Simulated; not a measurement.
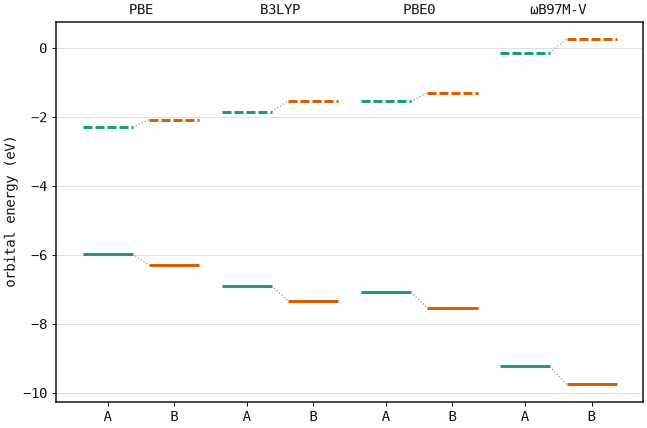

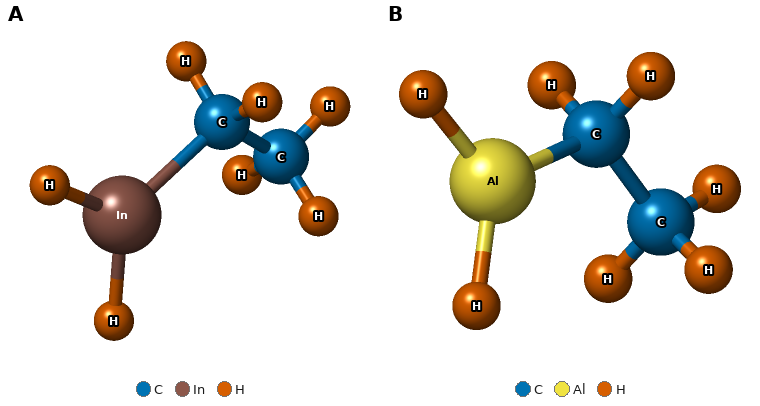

One change: A, C₂H₇In (SMILES C[CH2][InH2]), becomes B, C₂H₇Al (SMILES C[CH2][AlH2]). InH₂ on C is replaced by AlH₂. HOMO (solid) and LUMO (dashed) computed in def2-TZVPP at PBE0-D4/def2-TZVP geometries, both minima by their frequencies, gas phase. Empty levels above zero depend strongly on the basis.

Question: What does the change do to HOMO and LUMO?

Answer: PBE: the HOMO falls by 0.33 eV, the LUMO rises by 0.21 eV, and the separation goes from 3.69 to 4.22 eV. B3LYP: the HOMO falls by 0.44 eV, the LUMO rises by 0.31 eV, and the separation goes from 5.06 to 5.81 eV. PBE0: the HOMO falls by 0.45 eV, the LUMO rises by 0.25 eV, and the separation goes from 5.53 to 6.24 eV. ωB97M-V: the HOMO falls by 0.52 eV, the LUMO rises by 0.40 eV, and the separation goes from 9.10 to 10.02 eV.

Question: Do the functionals agree on the effect?

Answer: They agree on the direction for both levels; the HOMO shift lies between −0.52 and −0.33 eV and the LUMO shift between 0.21 and 0.40 eV, while the separations themselves differ by up to 5.8 eV between functionals.

Caveats: core potentials past krypton; spin-orbit coupling is left out, and with In it can shift these values.
